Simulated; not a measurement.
**Run report: C2H3AlF2, geometry relaxation**

The run: geometry relaxation of C2H3AlF2, SMILES C=[CH][Al]([F])[F]. Method and program: MP2/6-31G*, RHF.

The geometry comes from this level: PBE0-D4/def2-TZVP.

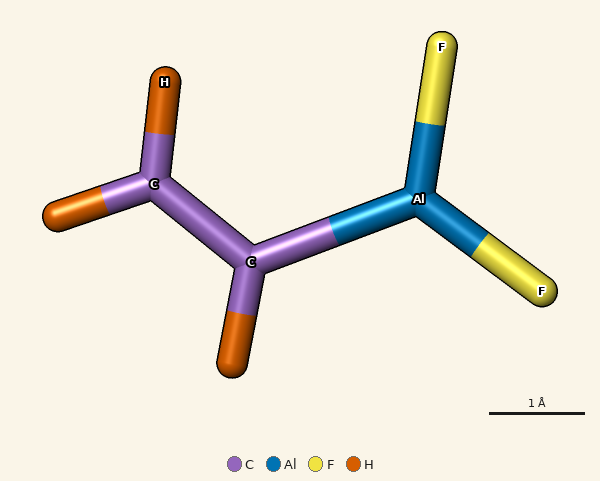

*The structure as given in the input (stick view, seen on its broad side). Sticks mark near contacts.*

Bond lengths as drawn: Al–C 1.92 Å, Al–F 1.64 Å, C–C 1.33 Å and C–H 1.09 Å.

### The input
```yaml
basis:
  gaussian: {orbitals: "6-31G*"}
crystal:
  periodic: [false, false, false]
  atoms:
    - symbol: C
      position_ang: [0.445300, 0.001300, 1.323800]
    - symbol: C
      position_ang: [-0.228200, -0.569400, 0.322600]
    - symbol: Al
      position_ang: [-0.280600, 0.251400, -1.407900]
    - symbol: F
      position_ang: [-1.090500, -0.401900, -2.677800]
    - symbol: F
      position_ang: [0.509600, 1.669800, -1.660300]
    - symbol: H
      position_ang: [0.981300, 0.938700, 1.198400]
    - symbol: H
      position_ang: [0.494600, -0.438800, 2.317600]
    - symbol: H
      position_ang: [-0.739400, -1.508200, 0.528100]
relax: {f_tol: 0.002}
output: {orbitals: {seedname: orbitals}}
correlation: {method: mp2}
```

Machine: 1 thread of AMD EPYC (Zen 5), 16 GiB of memory available, shared host.

Launched with:
```bash
dft run job.yaml --threads 1 --pin off --max-ram 3480MiB --events-out events.jsonl --progress --plain --runs-dir runs
```

### Log
```
The last accepted step is kept in runs//last_step.txt (removed where the run ends without a failure and the disk answers)
Functional definition: HF
  name "HF"
  exchange = exact_x
  correlation = 0
these checks for a lower state are left out or cut short: cluster_reference
868 factors; integrals over basis functions are off by at most 3.6e-4 eV
mean field evaluation 1: about -14103.0390 eV, gradient 4.2e1 eV
mean field evaluation 2: about -14103.0923 eV, gradient 4.2e1 eV
mean field evaluation 4: about -14106.4163 eV, gradient 2.6e0 eV
mean field evaluation 8: about -14106.4484 eV, gradient 1.8e-1 eV
mean field -14106.44860872 eV, -518.4024246762 hartree, gradient 1.2e-6 eV, S^2 0.000000; 0 other end points of the search recorded, 0 dependent functions left out
9 core orbitals not correlated: weight in the atoms' cores, before any rotation towards them, 1.000 or more for the frozen orbitals, at most 0.000 for the correlated occupied ones
reference -14106.44860872 eV, -518.4024246762 hartree; 14, 14 occupied and 62, 62 virtual orbitals, 868 factors
second order -17.64390518 eV of doubles, -0.00000000 eV of singles
the calculation of the forces begins
mean field evaluation 16: about -14106.4486 eV, gradient 1.2e-6 eV
relax step   1: F+E_penalty+E_count = -14124.09251390 eV  Δ(F+E_penalty+E_count) = +0.000e0 eV  max|allowed force component| = 5.821e-1 eV/Å  Δτ_max = 0.0000 Å  (53 SCF iters, accepted)
these checks for a lower state are left out or cut short: starts, cluster_reference, orbital_swaps, neighbouring_geometries, increment
868 factors; integrals over basis functions are off by at most 3.7e-4 eV
mean field -14106.43496646 eV, -518.4019233324 hartree, gradient 7.0e-6 eV, S^2 0.000000; 0 other end points of the search recorded, 0 dependent functions left out; unrestricted orbitals would lower it
9 core orbitals not correlated: weight in the atoms' cores, before any rotation towards them, 1.000 or more for the frozen orbitals, at most 0.000 for the correlated occupied ones
reference -14106.43496646 eV, -518.4019233324 hartree; 14, 14 occupied and 62, 62 virtual orbitals, 868 factors
second order -17.67029600 eV of doubles, -0.00000000 eV of singles
the calculation of the forces begins
relax step   2: F+E_penalty+E_count = -14124.10526246 eV  Δ(F+E_penalty+E_count) = -1.275e-2 eV  max|allowed force component| = 2.268e-1 eV/Å  Δτ_max = 0.0170 Å  (41 SCF iters, accepted)
these checks for a lower state are left out or cut short: starts, cluster_reference, orbital_swaps, neighbouring_geometries, increment
868 factors; integrals over basis functions are off by at most 3.7e-4 eV
mean field evaluation 32: about -14106.4208 eV, gradient 6.9e-6 eV
mean field -14106.42079628 eV, -518.4014025878 hartree, gradient 6.9e-6 eV, S^2 0.000000; 0 other end points of the search recorded, 0 dependent functions left out; unrestricted orbitals would lower it
9 core orbitals not correlated: weight in the atoms' cores, before any rotation towards them, 1.000 or more for the frozen orbitals, at most 0.000 for the correlated occupied ones
reference -14106.42079628 eV, -518.4014025878 hartree; 14, 14 occupied and 62, 62 virtual orbitals, 868 factors
second order -17.68738611 eV of doubles, -0.00000000 eV of singles
the calculation of the forces begins
relax step   3: F+E_penalty+E_count = -14124.10818239 eV  Δ(F+E_penalty+E_count) = -2.920e-3 eV  max|allowed force component| = 3.102e-2 eV/Å  Δτ_max = 0.0136 Å  (40 SCF iters, accepted)
these checks for a lower state are left out or cut short: starts, cluster_reference, orbital_swaps, neighbouring_geometries, increment
868 factors; integrals over basis functions are off by at most 3.7e-4 eV
mean field -14106.41831283 eV, -518.4013113228 hartree, gradient 2.3e-6 eV, S^2 0.000000; 0 other end points of the search recorded, 0 dependent functions left out; unrestricted orbitals would lower it
9 core orbitals not correlated: weight in the atoms' cores, before any rotation towards them, 1.000 or more for the frozen orbitals, at most 0.000 for the correlated occupied ones
reference -14106.41831283 eV, -518.4013113228 hartree; 14, 14 occupied and 62, 62 virtual orbitals, 868 factors
second order -17.68963325 eV of doubles, -0.00000000 eV of singles
the calculation of the forces begins
relax step   4: F+E_penalty+E_count = -14124.10794608 eV  Δ(F+E_penalty+E_count) = +2.363e-4 eV  max|allowed force component| = 7.073e-2 eV/Å  Δτ_max = 0.0097 Å  (34 SCF iters, rejected (line search))
these checks for a lower state are left out or cut short: starts, cluster_reference, orbital_swaps, neighbouring_geometries, increment
868 factors; integrals over basis functions are off by at most 3.7e-4 eV
mean field -14106.42038640 eV, -518.4013875251 hartree, gradient 2.2e-6 eV, S^2 0.000000; 0 other end points of the search recorded, 0 dependent functions left out
9 core orbitals not correlated: weight in the atoms' cores, before any rotation towards them, 1.000 or more for the frozen orbitals, at most 0.000 for the correlated occupied ones
reference -14106.42038640 eV, -518.4013875251 hartree; 14, 14 occupied and 62, 62 virtual orbitals, 868 factors
second order -17.68795732 eV of doubles, -0.00000000 eV of singles
the calculation of the forces begins
relax step   5: F+E_penalty+E_count = -14124.10834372 eV  Δ(F+E_penalty+E_count) = -1.613e-4 eV  max|allowed force component| = 9.372e-3 eV/Å  Δτ_max = 0.0047 Å  (33 SCF iters, accepted)
these checks for a lower state are left out or cut short: starts, cluster_reference, orbital_swaps, neighbouring_geometries, increment
868 factors; integrals over basis functions are off by at most 3.7e-4 eV
mean field -14106.41958797 eV, -518.4013581834 hartree, gradient 2.1e-6 eV, S^2 0.000000; 0 other end points of the search recorded, 0 dependent functions left out; unrestricted orbitals would lower it
9 core orbitals not correlated: weight in the atoms' cores, before any rotation towards them, 1.000 or more for the frozen orbitals, at most 0.000 for the correlated occupied ones
reference -14106.41958797 eV, -518.4013581834 hartree; 14, 14 occupied and 62, 62 virtual orbitals, 868 factors
second order -17.68891833 eV of doubles, -0.00000000 eV of singles
the calculation of the forces begins
relax step   6: F+E_penalty+E_count = -14124.10850630 eV  Δ(F+E_penalty+E_count) = -1.626e-4 eV  max|allowed force component| = 2.055e-2 eV/Å  Δτ_max = 0.0115 Å  (32 SCF iters, accepted)
these checks for a lower state are left out or cut short: starts, cluster_reference, orbital_swaps, neighbouring_geometries, increment
868 factors; integrals over basis functions are off by at most 3.7e-4 eV
mean field evaluation 64: about -14106.4202 eV, gradient 1.8e-6 eV
mean field -14106.42022537 eV, -518.4013816071 hartree, gradient 1.8e-6 eV, S^2 0.000000; 0 other end points of the search recorded, 0 dependent functions left out; unrestricted orbitals would lower it
9 core orbitals not correlated: weight in the atoms' cores, before any rotation towards them, 1.000 or more for the frozen orbitals, at most 0.000 for the correlated occupied ones
reference -14106.42022537 eV, -518.4013816071 hartree; 14, 14 occupied and 62, 62 virtual orbitals, 868 factors
second order -17.68833152 eV of doubles, -0.00000000 eV of singles
the calculation of the forces begins
relax step   7: F+E_penalty+E_count = -14124.10855689 eV  Δ(F+E_penalty+E_count) = -5.059e-5 eV  max|allowed force component| = 1.308e-3 eV/Å  Δτ_max = 0.0066 Å  (33 SCF iters, accepted)
these checks for a lower state are left out or cut short: starts, cluster_reference, orbital_swaps, neighbouring_geometries, increment
868 factors; integrals over basis functions are off by at most 3.7e-4 eV
mean field -14106.42008654 eV, -518.4013765055 hartree, gradient 1.9e-6 eV, S^2 0.000000; 0 other end points of the search recorded, 0 dependent functions left out; unrestricted orbitals would lower it
9 core orbitals not correlated: weight in the atoms' cores, before any rotation towards them, 1.000 or more for the frozen orbitals, at most 0.000 for the correlated occupied ones
reference -14106.42008654 eV, -518.4013765055 hartree; 14, 14 occupied and 62, 62 virtual orbitals, 868 factors
second order -17.68847385 eV of doubles, -0.00000000 eV of singles
the calculation of the forces begins
relax step   8: F+E_penalty+E_count = -14124.10856039 eV  Δ(F+E_penalty+E_count) = -3.500e-6 eV  max|allowed force component| = 3.800e-4 eV/Å  Δτ_max = 0.0025 Å  (30 SCF iters, accepted)
```

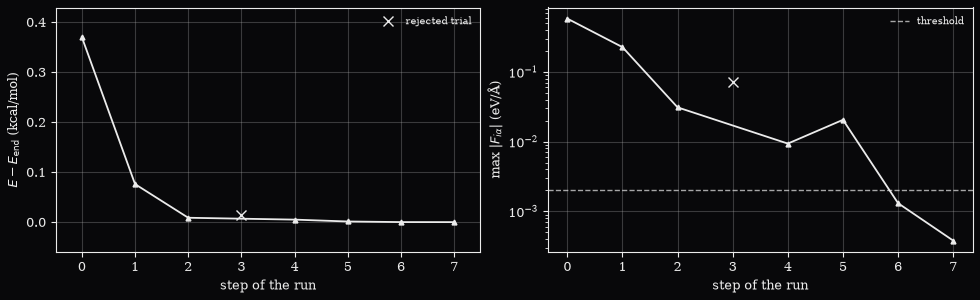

*Progress of the relaxation, step by step (the first geometry is step 0 here and step 1 in the log).*

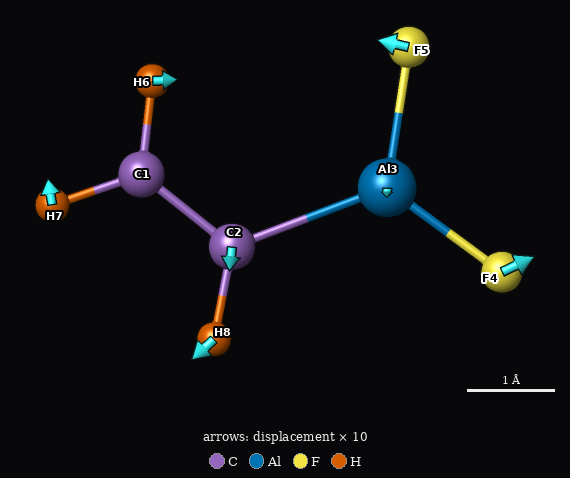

*The starting structure with the displacements as teal arrows, magnified 10 times (ball-and-stick view, seen on its broad side). The two geometries are laid on each other by the best rigid fit.*

The largest move after the best rigid fit is that of F4, 0.043 Å. By element the largest moves are F 0.043 Å, H 0.037 Å, C 0.029 Å, Al 0.012 Å. Distances before and after: C1–C2 1.335 → 1.350 Å, Al3–F4 1.642 → 1.656 Å, C2–Al3 1.916 → 1.925 Å. After 7 geometry steps the energy has fallen by 0.37 kcal/mol. The largest force component goes from 0.58 to 0.00038 eV/Å. The line search rejected the trial step at point 3 (counted from 0) and went back. (Atoms are counted from 1 in the order of the input.)

```
these checks for a lower state are left out or cut short: cluster_reference
868 factors; integrals over basis functions are off by at most 3.7e-4 eV
mean field -14106.42008654 eV, -518.4013765055 hartree, gradient 1.9e-6 eV, S^2 0.000000; 1 other end points of the search recorded, 0 dependent functions left out; unrestricted orbitals would lower it
9 core orbitals not correlated: weight in the atoms' cores, before any rotation towards them, 1.000 or more for the frozen orbitals, at most 0.000 for the correlated occupied ones
reference -14106.42008654 eV, -518.4013765055 hartree; 14, 14 occupied and 62, 62 virtual orbitals, 868 factors
second order -17.68847385 eV of doubles, -0.00000000 eV of singles
the calculation of the forces begins
Total energy: -14124.10856039 eV, -519.0514159297 hartree
Atom 0 at     0.446387     0.005730     1.319311 Å, force    -0.000083    -0.000020     0.000145 eV/Å
Atom 1 at    -0.242525    -0.594684     0.325798 Å, force     0.000234     0.000194    -0.000380 eV/Å
Atom 2 at    -0.286495     0.241462    -1.407350 Å, force    -0.000123    -0.000196     0.000223 eV/Å
Atom 3 at    -1.089953    -0.380326    -2.715529 Å, force     0.000051     0.000064    -0.000076 eV/Å
Atom 4 at     0.523205     1.671974    -1.623756 Å, force     0.000017    -0.000005    -0.000033 eV/Å
Atom 5 at     0.975030     0.944445     1.168913 Å, force     0.000066     0.000285    -0.000092 eV/Å
Atom 6 at     0.512367    -0.412357     2.322756 Å, force     0.000063    -0.000179     0.000128 eV/Å
Atom 7 at    -0.745916    -1.533343     0.554357 Å, force    -0.000225    -0.000144     0.000085 eV/Å
Dipole moment:     0.035049    -0.177942     0.448543 e Å
Checks for a lower state left out: cluster_reference
```

### Trajectory as extended XYZ (Å, eV, eV/Å), 8 frames, from step=1 to step=8
```
8
Properties=species:S:1:pos:R:3:forces:R:3 step=1 energy=-14124.09251
C     0.4453    0.0013    1.3238    0.3992   0.3459   0.5821
C    -0.2282   -0.5694    0.3226   -0.4339  -0.4348  -0.5176
Al   -0.2806    0.2514   -1.4079    0.0066  -0.1424   0.2933
F    -1.0905   -0.4019   -2.6778   -0.2428  -0.1863  -0.3991
F     0.5096    1.6698   -1.6603    0.2360   0.4212  -0.0714
H     0.9813    0.9387    1.1984    0.0267   0.0285   0.0271
H     0.4946   -0.4388    2.3176    0.0293   0.0178   0.0560
H    -0.7394   -1.5082    0.5281   -0.0210  -0.0499   0.0295
8
Properties=species:S:1:pos:R:3:forces:R:3 step=2 energy=-14124.10526
C     0.4476    0.0029    1.3288    0.0846   0.0730   0.1118
C    -0.2333   -0.5772    0.3221   -0.0964  -0.1086  -0.0900
Al   -0.2835    0.2497   -1.4131    0.0086  -0.0968   0.2099
F    -1.0935   -0.3984   -2.6942   -0.1275  -0.0942  -0.2156
F     0.5128    1.6736   -1.6580    0.1267   0.2268  -0.0389
H     0.9833    0.9407    1.2004   -0.0002   0.0064  -0.0080
H     0.5019   -0.4316    2.3258    0.0008  -0.0008   0.0076
H    -0.7432   -1.5169    0.5327    0.0035  -0.0058   0.0232
8
Properties=species:S:1:pos:R:3:forces:R:3 step=3 energy=-14124.10818
C     0.4487    0.0028    1.3268   -0.0150   0.0191  -0.0047
C    -0.2369   -0.5856    0.3238   -0.0005  -0.0101   0.0045
Al   -0.2839    0.2471   -1.4124   -0.0055  -0.0194   0.0310
F    -1.0955   -0.3929   -2.7064    0.0013   0.0069  -0.0130
F     0.5190    1.6778   -1.6480    0.0053   0.0069  -0.0007
H     0.9796    0.9426    1.1903    0.0033  -0.0081  -0.0080
H     0.5058   -0.4240    2.3273    0.0024  -0.0038  -0.0088
H    -0.7446   -1.5248    0.5432    0.0086   0.0085  -0.0003
8
Properties=species:S:1:pos:R:3:forces:R:3 step=4 energy=-14124.10795 accepted=F
C     0.4421    0.0074    1.3264    0.0707  -0.0451  -0.0410
C    -0.2416   -0.5873    0.3254   -0.0060   0.0100   0.0162
Al   -0.2872    0.2468   -1.4097    0.0045  -0.0092  -0.0109
F    -1.0902   -0.3913   -2.7114    0.0125   0.0194   0.0175
F     0.5196    1.6773   -1.6397   -0.0139  -0.0178   0.0054
H     0.9828    0.9403    1.1814   -0.0370   0.0154   0.0082
H     0.5113   -0.4222    2.3249   -0.0238   0.0147   0.0017
H    -0.7447   -1.5281    0.5472   -0.0071   0.0127   0.0029
8
Properties=species:S:1:pos:R:3:forces:R:3 step=5 energy=-14124.10834
C     0.4474    0.0040    1.3256    0.0003   0.0052  -0.0058
C    -0.2383   -0.5872    0.3244   -0.0024  -0.0048   0.0023
Al   -0.2848    0.2460   -1.4109   -0.0028  -0.0073   0.0061
F    -1.0941   -0.3906   -2.7086    0.0059   0.0094   0.0001
F     0.5198    1.6768   -1.6435   -0.0018  -0.0047   0.0029
H     0.9793    0.9426    1.1859   -0.0020  -0.0020  -0.0041
H     0.5073   -0.4223    2.3260    0.0000   0.0012  -0.0032
H    -0.7446   -1.5264    0.5455    0.0029   0.0031   0.0017
8
Properties=species:S:1:pos:R:3:forces:R:3 step=6 energy=-14124.10851
C     0.4462    0.0055    1.3223    0.0060  -0.0081  -0.0080
C    -0.2408   -0.5915    0.3255    0.0000   0.0028   0.0036
Al   -0.2861    0.2432   -1.4083   -0.0007   0.0061  -0.0205
F    -1.0916   -0.3844   -2.7133    0.0093   0.0084   0.0147
F     0.5218    1.6740   -1.6325   -0.0075  -0.0140   0.0057
H     0.9773    0.9436    1.1760   -0.0042   0.0025   0.0003
H     0.5103   -0.4169    2.3240   -0.0009   0.0040   0.0019
H    -0.7450   -1.5306    0.5509   -0.0020  -0.0018   0.0023
8
Properties=species:S:1:pos:R:3:forces:R:3 step=7 energy=-14124.10856
C     0.4465    0.0055    1.3201    0.0000   0.0006  -0.0009
C    -0.2420   -0.5938    0.3257   -0.0010  -0.0003  -0.0013
Al   -0.2863    0.2420   -1.4077   -0.0003  -0.0012   0.0011
F    -1.0905   -0.3816   -2.7147    0.0005   0.0010  -0.0003
F     0.5228    1.6725   -1.6262    0.0001   0.0001   0.0003
H     0.9754    0.9443    1.1709    0.0007   0.0006  -0.0001
H     0.5119   -0.4136    2.3232   -0.0001   0.0000   0.0002
H    -0.7458   -1.5325    0.5532    0.0002  -0.0008   0.0011
8
Properties=species:S:1:pos:R:3:forces:R:3 step=8 energy=-14124.10856
C     0.4464    0.0057    1.3193   -0.0001   0.0000   0.0001
C    -0.2425   -0.5947    0.3258    0.0002   0.0002  -0.0004
Al   -0.2865    0.2415   -1.4074   -0.0001  -0.0002   0.0002
F    -1.0900   -0.3803   -2.7155    0.0001   0.0001  -0.0001
F     0.5232    1.6720   -1.6238    0.0000   0.0000   0.0000
H     0.9750    0.9444    1.1689    0.0001   0.0003  -0.0001
H     0.5124   -0.4124    2.3228    0.0001  -0.0002   0.0001
H    -0.7459   -1.5333    0.5544   -0.0002  -0.0001   0.0001
```

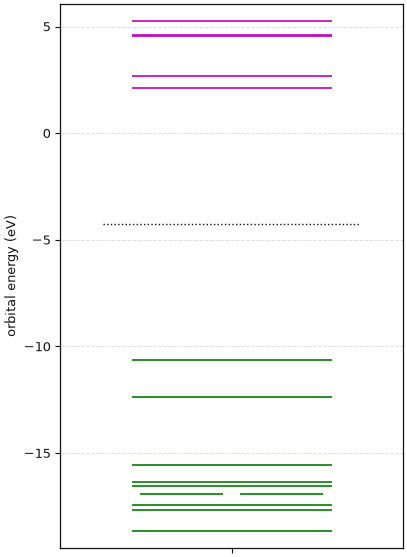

*Orbital energies near the frontier (SCF reference); the dotted line parts filled from empty levels, and levels within 0.02 eV of each other stand side by side.*

Highest filled −10.64 eV, lowest empty 2.11 eV, 12.75 eV apart.

### Results in brief

- outcome: converged
- total energy: −519.051416 hartree
- SCF energy: −518.401377 hartree
- MP2 energy: −519.051416 hartree
- correlation energy: −0.650039 hartree
- basis functions: 85
- largest force: 0.000 eV/Å
- SCF solution under orbital rotations: stable within restricted orbitals
- HOMO of the SCF reference: −10.64 eV
- LUMO of the SCF reference: 2.11 eV
- wall time: 12 s
- peak memory: 0.19 GiB
